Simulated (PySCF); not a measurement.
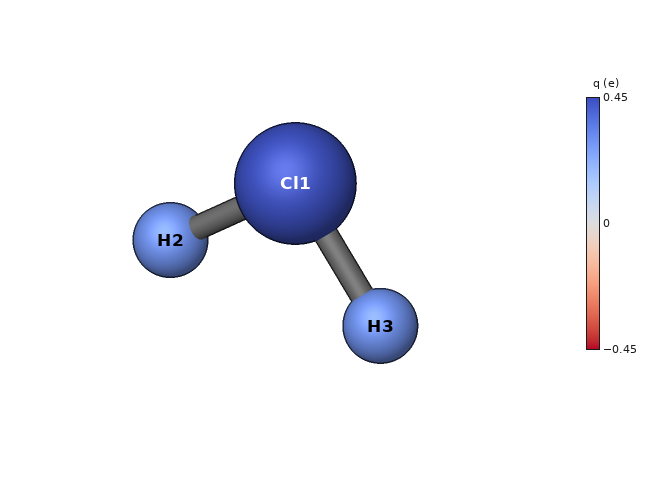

Atoms are coloured by their Mulliken charges. The species has charge +1 and is a spin singlet. The geometry was computed by an optimisation with PBE0-D3(BJ)/def2-TZVP. No frequency run is at hand to confirm it as a minimum. Method: PBE0/pcSseg-2, gas phase (PySCF 2.14.0).

List the Mulliken charges.

```tsv
atom	value (e)
Cl1	0.43
H2	0.29
H3	0.29
```

Mulliken values depend strongly on the basis set and can even reverse the polarity of a bond.

Run time: the PBE0/pcSseg-2 NMR shielding run behind this (3 atoms in its input) needed 3.3 s (wall time) on one thread of Intel Xeon Platinum 8175M, with a peak memory of 0.31 GiB. The host was shared with other jobs, which can slow a run.
